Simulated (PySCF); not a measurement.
## Electronic structure of C$_{6}$H$_{12}$O$_{2}$SSi in real space

Input file:

```
{"job": {"kind": "nmr", "xc": "PBE0", "basis": "pcSseg-1"}, "charge": 0, "multiplicity": 1}
C      2.765951    -0.576876     1.648620
Si     1.345664     0.131781     0.627499
O      1.565046    -0.184570    -1.009494
C      2.605430     0.243285    -1.682255
O      3.485586     0.918783    -1.244675
S     -0.434045    -0.927147     1.150660
C     -1.688408    -0.204824     0.045943
C     -1.670481    -0.789673    -1.341135
C     -2.991845     0.145332     0.695577
C     -2.050225     1.231646     0.266755
H      2.857970    -1.651054     1.502507
H      3.704812    -0.114737     1.360220
H      2.613249    -0.401299     2.707917
H      1.147895     1.571937     0.738209
H      2.562755    -0.106297    -2.728846
H     -1.853763    -1.861952    -1.294701
H     -0.702530    -0.626705    -1.811336
H     -2.442559    -0.329028    -1.954511
H     -3.096607    -0.043276     1.752243
H     -3.897351    -0.012761     0.129226
H     -2.303407     1.826554    -0.598688
H     -1.533548     1.780267     1.039415
```

Run with:

```sh
OMP_NUM_THREADS=1 python probes_run.py task.json out
```

Geometry: GFN2-xTB.

Method: PySCF 2.14.0, PBE0/pcSseg-1, SCF density, gas phase, non-relativistic.

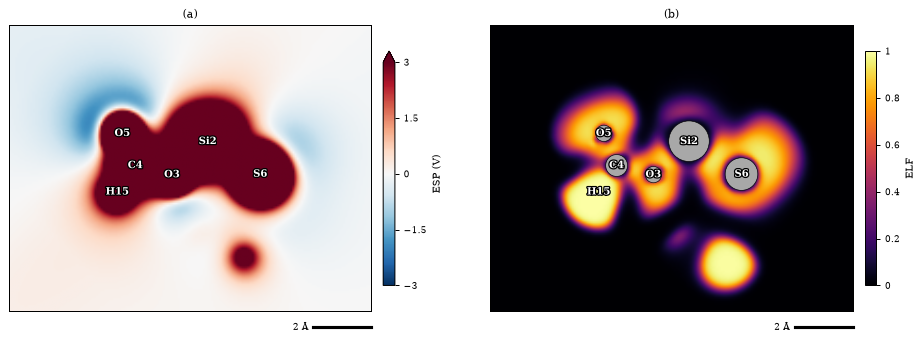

Figure 1. (a) electrostatic potential; (b) electron localisation function on the plane of atoms O3, Si2 and S6. Grey discs cover the atomic cores in the ELF map.

Q: Describe what can be read from this map.

A:
- The section cuts through Si, O, C, S and H sites.
- C–O (1.19 Å): the ELF peaks at about 0.85 between the atoms; a short, multiple covalent bond.
- Si–O (1.68 Å): the ELF peaks at about 0.90 between the atoms: a polar covalent bond.
- Si–S (2.14 Å): the ELF peaks at about 0.95 between the atoms, as expected for localised, covalent bonding.
- C–H (1.10 Å): the ELF climbs to about 1 towards the hydrogen, as it does in any bond to H (an ordinary covalent bond to hydrogen).
- The ELF also peaks beside O3, S6 and O5, away from the bonds: lone-pair regions.
- In this plane, outside the dense part of the molecule, the potential is most negative (−1.9 V) near O5.

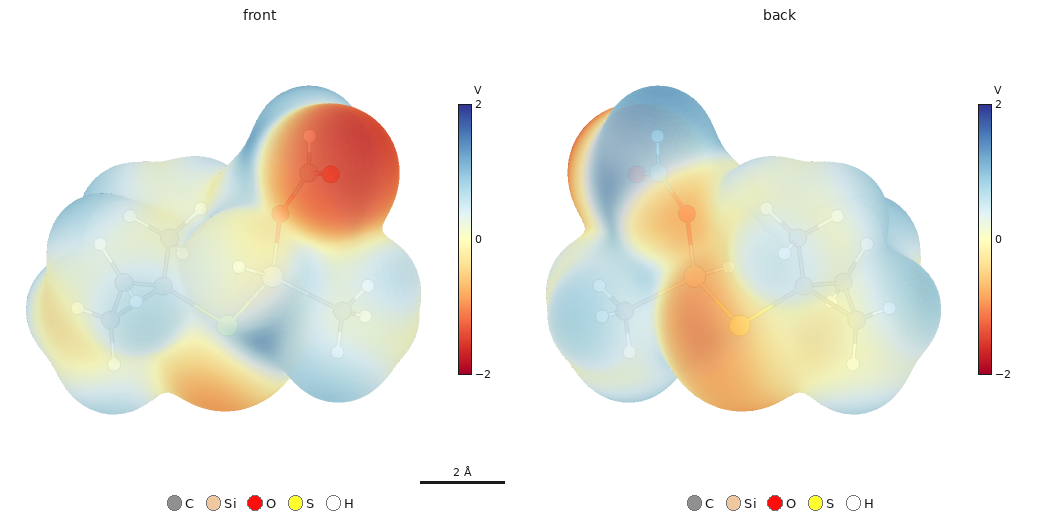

Figure 2. The molecular electrostatic potential painted on the density surface at 0.002 e/bohr³, seen from the front and from behind; red is negative and blue positive.

Q: Describe the electrostatic potential map.

A: The most negative region (about −1.5 V, or −35 kcal/mol for a unit charge) lies over O5, the most positive (about +1.2 V, or +28 kcal/mol for a unit charge) over Si2 and H15. O5 is a likely acceptor of a hydrogen bond.

The PBE0/pcSseg-1 NMR shielding run behind this (22 atoms in its input) took 99 s of wall time on one thread of Arm Neoverse V1, with a peak memory of 1.1 GiB. The host was shared with other jobs.
